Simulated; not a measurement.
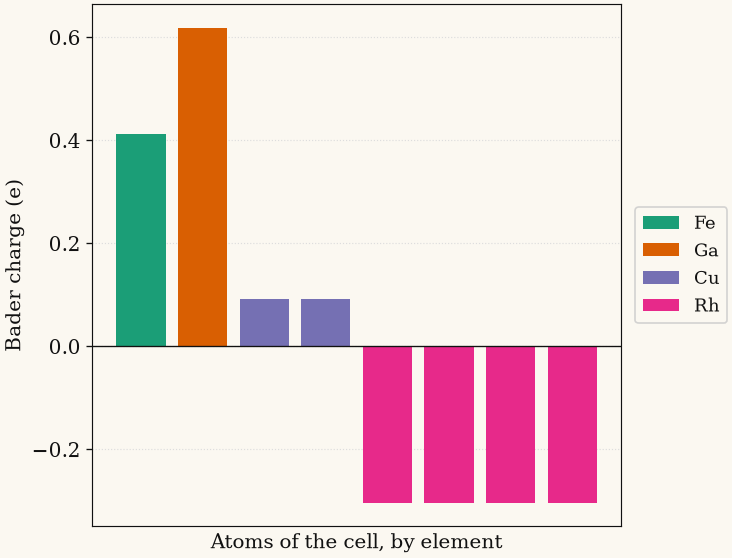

Bader charges of the atoms (positive: electrons lost).

Structure: GaFeCu2Rh4, space group P-4 (No. 81), 8 atoms in the cell, a structure borrowed from another compound.

DFT with PBE, PAW plane waves, no spin polarisation, 7×7×7 k mesh.

> What are the charges by element?

The Bader charges are Ga +0.62 e, Fe +0.41 e, Cu +0.09 e and Rh −0.30 e. Summed over the cell, Ga gives up most (0.6 e) and Rh takes most (1.2 e).

The structure was built from a prototype or by substitution, so it need not be a known phase. The atoms aren't at rest in this cell (largest force 2.0 eV/Å), so the relaxed material can differ. The cell is at 61 GPa in this functional.

The run behind this (8 atoms in its input) needed 2.5 min (wall time) on one thread (processor not recorded). The program was a development build.
